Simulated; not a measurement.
Single-point calculation, with input and output: EuBrO (part 1 of 3)

EuBrO (6 atoms in the cell), computed with DFT r2SCAN+U+J, scalar-relativistic, plane waves, PAW, U = 4 eV, J = 0.7 eV on Eu atom 1 f; U = 4 eV, J = 0.7 eV on Eu atom 2 f, spin-polarised.

The structure was built on a prototype by a generator; it need not be a known phase. It belongs to a series of runs on one base structure; here: random orbitals: harmonics, high filling. Figures and captions count atoms from 1; the log counts them from 0 in places.

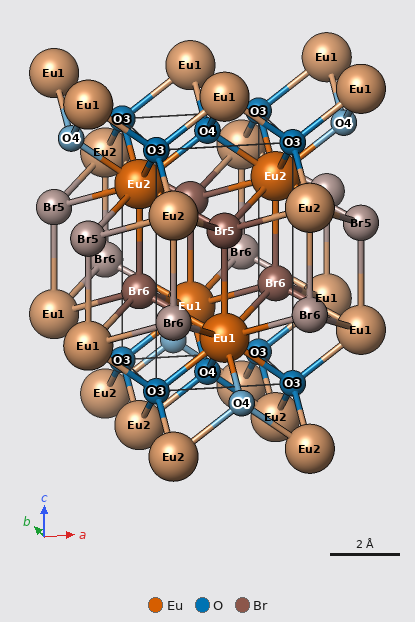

Fig. 1: The input geometry (ball-and-stick view of the cell of the calculation, seen slightly off an axis; neighbours outside the cell are drawn fainter; atoms are numbered from 1 in the order of the input). An atom can appear more than once, as a periodic image.

Summary

- outcome: converged
- space group (tolerance 0.01 Å): P4/nmm (129)
- electrons treated: 60
- free energy: −24291.4865 eV
- Fermi energy: 8.574 eV
- gap on the k-point mesh: none (metallic)
- net moment of the cell: 12.00 μB
- integrated absolute moment: 13.97 μB
- pressure: −5.71 GPa
- largest force (length of the vector): 3.390 eV/Å
- hardware: 8 threads of Arm Neoverse V2, 24 GiB of memory available, shared host
- wall time: 17 s (CPU time 2.1 min)
- peak memory: 1 GiB

Notes

The program warns: the typed occupations were not kept; the state was not tested for a lower one; the occupation matrices lower the symmetry. DFT+U on an f shell has many self-consistent states, and spin–orbit coupling is left out here. The cell is under a tension of 5.7 GPa at this level, so it is not at its equilibrium volume.

The input
```yaml
crystal:
  lattice:
    - [4.12130988, 0.0, 0.0]
    - [0.0, 4.12130988, 0.0]
    - [0.0, 0.0, 7.2659395]
  atoms:
    - { symbol: Eu, position: [0.5, 0.0, 0.2058], spin: 6.0 }
    - { symbol: Eu, position: [0.0, 0.5, 0.7942], spin: 6.0 }
    - { symbol: O, position: [0.0, 0.0, 0.0] }
    - { symbol: O, position: [0.5, 0.5, 0.0] }
    - { symbol: Br, position: [0.5, 0.0, 0.6497] }
    - { symbol: Br, position: [0.0, 0.5, 0.3503] }
basis:
  ecutwfc: 500
  ecutrho_ratio: 4
kpoints:
  mp_grid: { grid: [5, 5, 3] }
hamiltonian:
  xc: r2scan
  hubbard:
    sites:
      - { site: 0, l: f, u: 4.0, j: 0.7, starting_ns: [{ spin: up, occupation_matrix: s0up }, { spin: down, occupation_matrix: s0down }] }
      - { site: 1, l: f, u: 4.0, j: 0.7, starting_ns: [{ spin: up, occupation_matrix: s1up }, { spin: down, occupation_matrix: s1down }] }
    occupation_matrices:
      s0up:
        matrix:
          - [0.97, 0.0, 0.0, 0.0, 0.0, 0.0, 0.0]
          - [0.0, 0.97, 0.0, 0.0, 0.0, 0.0, 0.0]
          - [0.0, 0.0, 0.97, 0.0, 0.0, 0.0, 0.0]
          - [0.0, 0.0, 0.0, 0.97, 0.0, 0.0, 0.0]
          - [0.0, 0.0, 0.0, 0.0, 0.97, 0.0, 0.0]
          - [0.0, 0.0, 0.0, 0.0, 0.0, 0.02, 0.0]
          - [0.0, 0.0, 0.0, 0.0, 0.0, 0.0, 0.97]
      s0down:
        matrix:
          - [0.02, 0.0, 0.0, 0.0, 0.0, 0.0, 0.0]
          - [0.0, 0.02, 0.0, 0.0, 0.0, 0.0, 0.0]
          - [0.0, 0.0, 0.02, 0.0, 0.0, 0.0, 0.0]
          - [0.0, 0.0, 0.0, 0.02, 0.0, 0.0, 0.0]
          - [0.0, 0.0, 0.0, 0.0, 0.02, 0.0, 0.0]
          - [0.0, 0.0, 0.0, 0.0, 0.0, 0.02, 0.0]
          - [0.0, 0.0, 0.0, 0.0, 0.0, 0.0, 0.02]
      s1up:
        matrix:
          - [0.97, 0.0, 0.0, 0.0, 0.0, 0.0, 0.0]
          - [0.0, 0.97, 0.0, 0.0, 0.0, 0.0, 0.0]
          - [0.0, 0.0, 0.97, 0.0, 0.0, 0.0, 0.0]
          - [0.0, 0.0, 0.0, 0.97, 0.0, 0.0, 0.0]
          - [0.0, 0.0, 0.0, 0.0, 0.97, 0.0, 0.0]
          - [0.0, 0.0, 0.0, 0.0, 0.0, 0.02, 0.0]
          - [0.0, 0.0, 0.0, 0.0, 0.0, 0.0, 0.97]
      s1down:
        matrix:
          - [0.02, 0.0, 0.0, 0.0, 0.0, 0.0, 0.0]
          - [0.0, 0.02, 0.0, 0.0, 0.0, 0.0, 0.0]
          - [0.0, 0.0, 0.02, 0.0, 0.0, 0.0, 0.0]
          - [0.0, 0.0, 0.0, 0.02, 0.0, 0.0, 0.0]
          - [0.0, 0.0, 0.0, 0.0, 0.02, 0.0, 0.0]
          - [0.0, 0.0, 0.0, 0.0, 0.0, 0.02, 0.0]
          - [0.0, 0.0, 0.0, 0.0, 0.0, 0.0, 0.02]
    ns_hold: { iters: 5 }
scf:
  occupations: { method: gaussian, width: 0.05 }
  lower_state_search: "off"
  max_iter: 150
output:
  forces: true
  stress: true
  eigenvalues: true
  populations: true
  hubbard: { sites: [{ site: 0, l: f }, { site: 1, l: f }] }
  write_density: true
  write_potential: true
  elf: true
  volumetric_format: npy
magnetization:
  spin_polarized: true
```

Launched with:
```bash
dft run input.yaml --threads 8 --pin off --max-ram 12288MiB --backend cpu --events-out ev --progress --plain --runs-dir out
```

Log
```
Warning: crystal.symmetry: narrowed to the stabiliser of the occupation matrices — unitary ops 16 → 8; lowered by the specified shells (site 0, l: f), (site 1, l: f); largest admitted image defect 4.4e-16, smallest excluded 9.5e-1 — at a splitting's scale: the group the occupation matrices' own texture admits
Eu: projections on atomic orbitals take those of the free atom [Kr 4d10] 4f7 5s2 5p6 5d0 6s2, of charge +0.00 (hamiltonian.pseudopotentials.projection_atoms); the dataset's partial waves leave at most 1.0e-3 of an orbital's norm unspanned inside its sphere
O: projections on atomic orbitals take those of the free atom [He] 2s2 2p4, of charge +0.00 (hamiltonian.pseudopotentials.projection_atoms); the dataset's partial waves leave at most 1.9e-8 of an orbital's norm unspanned inside its sphere
Br: projections on atomic orbitals take those of the free atom [Ar 3d10] 4s2 4p5, of charge +0.00 (hamiltonian.pseudopotentials.projection_atoms); the dataset's partial waves leave at most 2.8e-6 of an orbital's norm unspanned inside its sphere
Engine: dft, aarch64-unknown-linux-gnu
Pseudopotentials: kind: paw
Pseudopotential: Eu, paw, valence charge 17, recommended cutoff 500 eV (meta_gga), Eu.paw
Pseudopotential: O, paw, valence charge 6, recommended cutoff 500 eV (meta_gga), O.paw
Pseudopotential: Br, paw, valence charge 7, recommended cutoff 500 eV (meta_gga), Br.paw
Functional definition: r2SCAN
  parameter k0 = 0.174
  parameter k1 = 0.065
  parameter a1 = 4.9479
  exchange = r2scan_x(k0 = k0, k1 = k1, a1 = a1)
  correlation = r2scan_c
Crystal: 6 atoms, lattice volume = 123.413 Å³
Basis set: ecut = 500 eV, 3139 PW (Γ), exchange–correlation on 128×128×216 points (64 copies of the dense FFT grid, shifted against one another)
Bands: 44, of which v1, the nominal top of the filled ones, is band 30 counted from 1 (29 counted from 0)
Symmetry: 8 space group operations
k-points: 18 of 75
Non-local potential: Eu, projectors of the file, l = 0: 3, l = 1: 2, l = 2: 2, l = 3: 3
Non-local potential: O, projectors of the file, l = 0: 2, l = 1: 2, l = 2: 1
Non-local potential: Br, projectors of the file, l = 0: 2, l = 1: 2, l = 2: 2
PAW form: soft (Blöchl's): semilocal exchange-correlation on the pseudo side does not see the compensation charge
PAW frozen core: Eu, regenerated for the run's functional (the file was generated under x = pbe(κ = 0.804, μ = 0.2195149727645171), c = pbe(β = 0.06672455060314922))
PAW frozen core: O, regenerated for the run's functional (the file was generated under x = pbe(κ = 0.804, μ = 0.2195149727645171), c = pbe(β = 0.06672455060314922))
PAW frozen core: Br, regenerated for the run's functional (the file was generated under x = pbe(κ = 0.804, μ = 0.2195149727645171), c = pbe(β = 0.06672455060314922))
PAW one-centre angular grid: Eu, 2702 points (default); XC on 160 Gauss nodes
PAW one-centre angular grid: O, 302 points (default); XC on 160 Gauss nodes
PAW one-centre angular grid: Br, 302 points (default); XC on 160 Gauss nodes
Initial density: superposition of atomic densities (chi_scale 0.1, normalization cell)
Starting moments: Σ|m| = 12 μB on 2 of 6 sites
Initial wavefunctions: pseudopotential atomic-orbital guess
Functional: x = r2scan, c = r2scan; τ floored in thin density (d = 2e-4 eV/Å³)
```
